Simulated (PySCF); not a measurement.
# C4H4FNSe: a tour of settings

Aim: see how C4H4FNSe (`N#C[C@]1(F)CC[Se]1`) answers to the choice of functional, basis, grid and SCF options.

Programs: PySCF 2.14.0, with density-fitted response routines of our own. Each step states its level of theory. These are calculated values for one molecule in the gas phase, unless marked as measured. Atoms count from 0, in the outputs and in this text.

**1. Starting geometry**

11 atoms, charge 0, multiplicity 1; geometry from: GFN2-xTB.

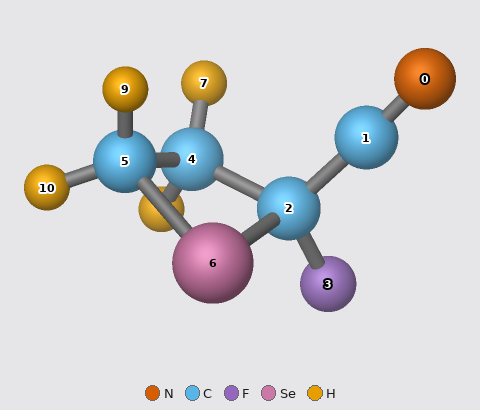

As it starts; nitrogen orange, carbon blue, fluorine purple, selenium pink, hydrogen amber, atoms numbered.

**2. NMR shieldings: PBE0/pcSseg-1**

What the job is given:

```
{"job": {"kind": "nmr", "xc": "PBE0", "basis": "pcSseg-1"}, "charge": 0, "multiplicity": 1}
N      2.272671     1.850287     0.234731
C      1.670984     0.881012     0.313179
C      0.852103    -0.295786     0.404769
F      1.607294    -1.415302     0.587717
C     -0.204449    -0.433292    -0.697852
C     -1.414526     0.131173     0.046940
Se    -0.563720    -0.053292     1.839618
H      0.050238     0.091073    -1.620180
H     -0.329616    -1.493819    -0.919146
H     -1.602028     1.183128    -0.164684
H     -2.333528    -0.442512    -0.051056
```

Method: GIAO PBE0/pcSseg-1 NMR shielding, non-relativistic, gas phase.

Started as:

```bash
> OMP_NUM_THREADS=1 python probes_run.py task.json out
```

This one command runs all jobs of the session in turn.

Output:

```text
coarse grid: 48360 points
cycle   1  E = -2709.9149392760  dE =  1.334e-02  |g| = 9.190e-01  |ddm| = 3.346e+00
cycle   2  E = -2709.6438638794  dE =  2.711e-01  |g| = 1.390e+00  |ddm| = 1.439e+00
cycle   3  E = -2709.9795172514  dE = -3.357e-01  |g| = 4.098e-01  |ddm| = 1.186e+00
cycle   4  E = -2710.0106377627  dE = -3.112e-02  |g| = 1.255e-01  |ddm| = 3.096e-01
cycle   5  E = -2710.0133823796  dE = -2.745e-03  |g| = 3.270e-02  |ddm| = 1.004e-01
cycle   6  E = -2710.0135408095  dE = -1.584e-04  |g| = 5.343e-03  |ddm| = 2.326e-02
cycle   7  E = -2710.0135452082  dE = -4.399e-06  |g| = 2.024e-03  |ddm| = 7.594e-03
final grid: 101992 points
cycle   8  E = -2710.0134717014  dE =  1.539e-06  |g| = 3.224e-03  |ddm| = 6.095e-03
cycle   9  E = -2710.0134670731  dE =  4.628e-06  |g| = 5.433e-03  |ddm| = 8.766e-03
cycle  10  E = -2710.0134744254  dE = -7.352e-06  |g| = 6.215e-04  |ddm| = 5.248e-03
cycle  11  E = -2710.0134745070  dE = -8.162e-08  |g| = 1.645e-04  |ddm| = 5.236e-04
cycle  12  E = -2710.0134745124  dE = -5.432e-09  |g| = 2.241e-05  |ddm| = 1.145e-04
cycle  13  E = -2710.0134745125  dE = -1.246e-10  |g| = 2.926e-06  |ddm| = 1.793e-05
converged SCF energy = -2710.0134745125

GIAO shielding tensors (ppm)
atom      isotropic    diamagn.    paramagn.     s11        s22        s33       span
  0 N      -51.757     338.024    -389.782   -208.523   -169.168    222.418    430.941
  1 C       64.631     261.068    -196.438    -58.726    -46.669    299.286    358.012
  2 C       95.721     239.819    -144.098     48.551     88.955    149.656    101.106
  3 F      306.224     469.910    -163.686    251.751    320.245    346.676     94.926
  4 C      140.372     247.935    -107.563    110.382    138.383    172.349     61.967
  5 C      169.217     246.404     -77.187    145.442    171.383    190.825     45.383
  6 Se     976.362    2997.459   -2021.097    -95.674    940.601   2084.158   2179.832
  7 H       28.609      29.193      -0.585     24.546     26.229     35.052     10.505
  8 H       27.808      29.055      -1.247     24.512     26.831     32.080      7.568
  9 H       28.143      28.687      -0.544     24.024     26.123     34.283     10.259
 10 H       28.739      28.194       0.545     24.114     25.980     36.122     12.008
```

It took 23 s on 1 thread of Intel Xeon Platinum 8488C, shared host; peak memory 0.71 GiB.

Shifts follow as δ = σ(reference) − σ, with reference shieldings (ppm) from runs at the same level and on the same kind of geometry: ¹H TMS 31.72, ¹³C TMS 186.9, ¹⁹F CFCl3 170.9, ¹⁵N NH3 267.7, ⁷⁷Se Me2Se 1758. The references are single molecules in the gas phase, so shifts against H2O, NH3, PH3, H3PO4 or CFCl3 are not on the usual liquid scales and can be off by tens of ppm.

```tsv
atoms	environment	σ (ppm)	δ (ppm)
C1	nitrile carbon	64.6	122.3
C2	fully substituted sp3 carbon bonded to F and Se, α to a nitrile	95.7	91.2
C4	sp3 CH2 in a ring	140.4	46.6
C5	sp3 CH2 bonded to Se	169.2	17.7
H8	hydrogen on an sp3 CH2 in a ring	27.81	3.91
H9	hydrogen on an sp3 CH2 bonded to Se	28.14	3.57
H7	hydrogen on an sp3 CH2 in a ring	28.61	3.11
H10	hydrogen on an sp3 CH2 bonded to Se	28.74	2.98
N0	nitrile nitrogen	-51.8	319.5
F3	fluorine on an sp3 carbon	306.2	-135.3
Se6	selenium bonded to 2 C, in a 4-membered ring	976	782
```

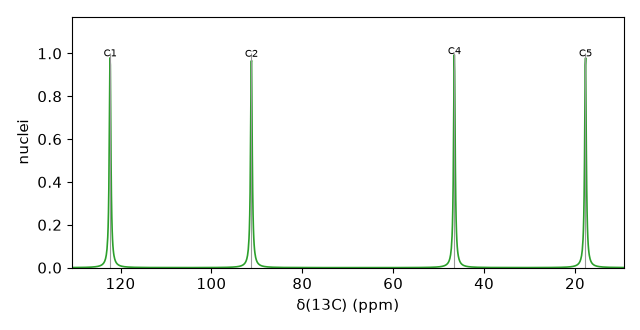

¹³C lines at the computed shifts, without couplings. Lines are broadened to a width of 0.42 ppm (Lorentzian).

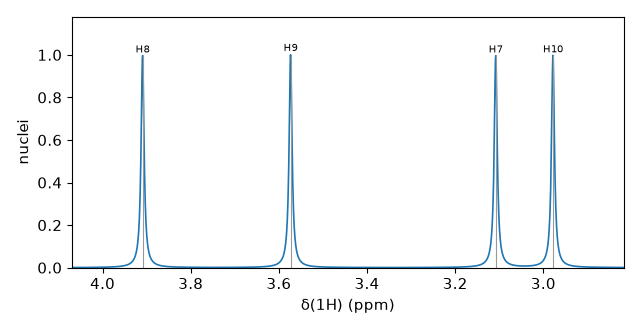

¹H lines at the computed shifts, without couplings. Lines are broadened to a width of 0.01 ppm (Lorentzian).

The run also stored atomic charges by several schemes (e):

```tsv
atoms	Mulliken	IAO	Hirshfeld	ESP fit
N0	-0.22	-0.21	-0.19	-0.46
C1	0.19	0.11	0.06	0.44
C2	0.03	0.20	0.11	0.13
F3	-0.27	-0.27	-0.09	-0.15
C4	-0.14	-0.27	-0.07	-0.43
C5	-0.24	-0.35	-0.08	-0.17
Se6	0.00	0.13	0.06	-0.04
```

IAO charges:

```tsv
atom	value (e)
N0	-0.21
C1	0.11
C2	0.20
F3	-0.27
C4	-0.27
C5	-0.35
Se6	0.13
H7	0.16
H8	0.17
H9	0.16
H10	0.16
```

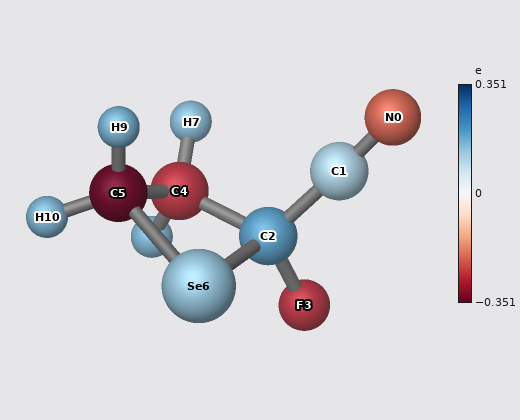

IAO charges, as colours on the atoms.

Mayer bond orders: N0–C1 3.01, C1–C2 0.86, C2–F3 0.92, C2–C4 0.95, C4–C5 0.99, C5–Se6 1.02, Se6–C2 1.03.

Ring of atoms C2, C4, C5, Se6: NICS(0) -4.3, NICS(1) -0.8, NICS(1)zz 6.0 ppm (means of both faces).

**3. Excited states and response: PBE0/def2-SVPD**

The job, as its differences from that of step 2:

```diff
@@ -1,2 +1,2 @@
-{"job": {"kind": "nmr", "xc": "PBE0", "basis": "pcSseg-1"}, "charge": 0, "multiplicity": 1}
+{"job": {"kind": "uv", "xc": "PBE0", "basis": "def2-SVPD", "nstates": 6, "ntriplets": 2}, "charge": 0, "multiplicity": 1}
 N      2.272671     1.850287     0.234731
```

Level: TDDFT PBE0/def2-SVPD, vertical, gas phase, core orbitals frozen in the response.

Output:

```text
coarse grid: 48360 points
cycle   1  E = -2709.7136928325  dE =  7.692e-02  |g| = 6.315e-01  |ddm| = 5.251e+00
cycle   2  E = -2709.4509315445  dE =  2.628e-01  |g| = 1.290e+00  |ddm| = 2.451e+00
cycle   3  E = -2709.7921974148  dE = -3.413e-01  |g| = 1.790e-01  |ddm| = 1.720e+00
cycle   4  E = -2709.7979698303  dE = -5.772e-03  |g| = 6.593e-02  |ddm| = 2.369e-01
cycle   5  E = -2709.7988075642  dE = -8.377e-04  |g| = 1.625e-02  |ddm| = 9.172e-02
cycle   6  E = -2709.7988573856  dE = -4.982e-05  |g| = 3.664e-03  |ddm| = 3.032e-02
cycle   7  E = -2709.7988607141  dE = -3.329e-06  |g| = 1.107e-03  |ddm| = 7.501e-03
final grid: 101992 points
cycle   8  E = -2709.7987987206  dE =  4.379e-07  |g| = 1.737e-03  |ddm| = 9.309e-03
cycle   9  E = -2709.7987972478  dE =  1.473e-06  |g| = 2.932e-03  |ddm| = 7.742e-03
cycle  10  E = -2709.7987995489  dE = -2.301e-06  |g| = 3.624e-04  |ddm| = 4.682e-03
cycle  11  E = -2709.7987995782  dE = -2.930e-08  |g| = 6.322e-05  |ddm| = 5.063e-04
cycle  12  E = -2709.7987995791  dE = -8.577e-10  |g| = 1.109e-05  |ddm| = 1.192e-04
converged SCF energy = -2709.7987995791

Static polarisability (au): isotropic 76.733, principal 66.425 74.930 88.844

Singlet excitations
state   eV       nm        f      main configurations
  1   3.5785    346.5   0.00155   H->L 0.98
  2   5.3390    232.2   0.00376   H->L+1 0.94
  3   5.5710    222.6   0.00619   H->L+2 0.71, H-1->L 0.25
  4   5.8837    210.7   0.09952   H-1->L 0.65, H->L+2 0.20
  5   6.3895    194.0   0.03588   H->L+3 0.96
  6   6.7255    184.3   0.00796   H-2->L 0.59, H-1->L+1 0.21

Triplet excitations (Tamm-Dancoff, eV): 3.0276 4.6993
```

Run time: 28 s. Hardware: 1 thread of Intel Xeon Platinum 8488C, shared host; peak memory 0.79 GiB.

The orbitals next to the gap, with their largest atomic shares:

```tsv
orbital	eV	atoms
HOMO−3	-10.28	N0 39 %, C1 29 %, C4 11 %
HOMO−2	-9.86	Se6 34 %, C5 25 %, N0 8 %
HOMO−1	-8.92	Se6 39 %, C2 14 %, N0 12 %
HOMO	-7.12	Se6 74 %, C5 9 %, C2 6 %
LUMO	-1.91	Se6 52 %, C2 18 %, C5 9 %
LUMO+1	-0.50	Se6 24 %, N0 20 %, C1 17 %
LUMO+2	-0.23	Se6 27 %, N0 20 %, C1 17 %
```

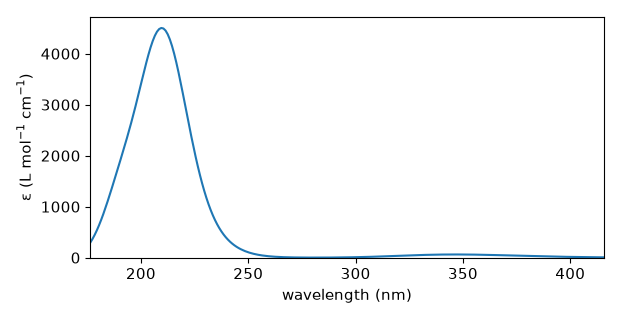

Absorption spectrum: each of the 6 states is a Gaussian band of 0.4 eV half-width at 1/e. Beyond the last state computed it falls off for lack of states.

Ground-state properties from the same run:

```tsv
property	computed
dipole moment (D)	4.05
polarisability (Å³)	11.37
HOMO–LUMO gap (eV)	5.20
−ε(HOMO) (eV)	7.12
```

**4. Ultraviolet spectrum: B97-2/Sadlej pVTZ**

The job, as its differences from that of step 3:

```diff
@@ -1,2 +1,2 @@
-{"job": {"kind": "uv", "xc": "PBE0", "basis": "def2-SVPD", "nstates": 6, "ntriplets": 2}, "charge": 0, "multiplicity": 1}
+{"job": {"kind": "uv", "xc": "B97-2", "basis": "Sadlej pVTZ", "nstates": 3, "ntriplets": 5, "tda": false, "scf": {"level_shift": 0.1, "conv": 1e-07}}, "charge": 0, "multiplicity": 1}
 N      2.272671     1.850287     0.234731
```

Level: TDDFT B97-2/Sadlej pVTZ, vertical, gas phase, core orbitals frozen in the response.

Output:

```text
final grid: 101992 points
cycle   1  E = -2711.3563017559  dE = -2.043e+00  |g| = 9.428e-01  |ddm| = 7.055e+03
cycle   2  E = -2711.1177864382  dE =  2.385e-01  |g| = 1.413e+00  |ddm| = 6.479e+00
cycle   3  E = -2711.4859599096  dE = -3.682e-01  |g| = 1.680e-01  |ddm| = 4.686e+00
cycle   4  E = -2711.4884297777  dE = -2.470e-03  |g| = 5.920e-02  |ddm| = 4.526e-01
cycle   5  E = -2711.4890472691  dE = -6.175e-04  |g| = 1.772e-02  |ddm| = 1.872e-01
cycle   6  E = -2711.4890900443  dE = -4.278e-05  |g| = 4.221e-03  |ddm| = 6.253e-02
cycle   7  E = -2711.4890935134  dE = -3.469e-06  |g| = 1.504e-03  |ddm| = 1.513e-02
cycle   8  E = -2711.4890940131  dE = -4.998e-07  |g| = 2.402e-04  |ddm| = 7.445e-03
cycle   9  E = -2711.4890940295  dE = -1.636e-08  |g| = 1.150e-04  |ddm| = 2.094e-03
level shift removed, Fock matrix diagonalised once more
converged SCF energy = -2711.4890940295

Static polarisability (au): isotropic 78.289, principal 67.682 76.345 90.839

Singlet excitations
state   eV       nm        f      main configurations
  1   3.5651    347.8   0.00158   H->L 0.99
  2   5.2348    236.8   0.00278   H->L+1 0.95
  3   5.4575    227.2   0.00679   H->L+2 0.68, H-1->L 0.23

Triplet excitations (Tamm-Dancoff, eV): 3.0979 4.7435 4.8206 5.2532 5.6110
```

It took 43 s on 1 thread of Intel Xeon Platinum 8488C, shared host; peak memory 0.91 GiB.

This run: HOMO -6.86 eV, LUMO -1.95 eV; lowest singlet 3.57 eV.

(Part 1 of 2 ends here.)
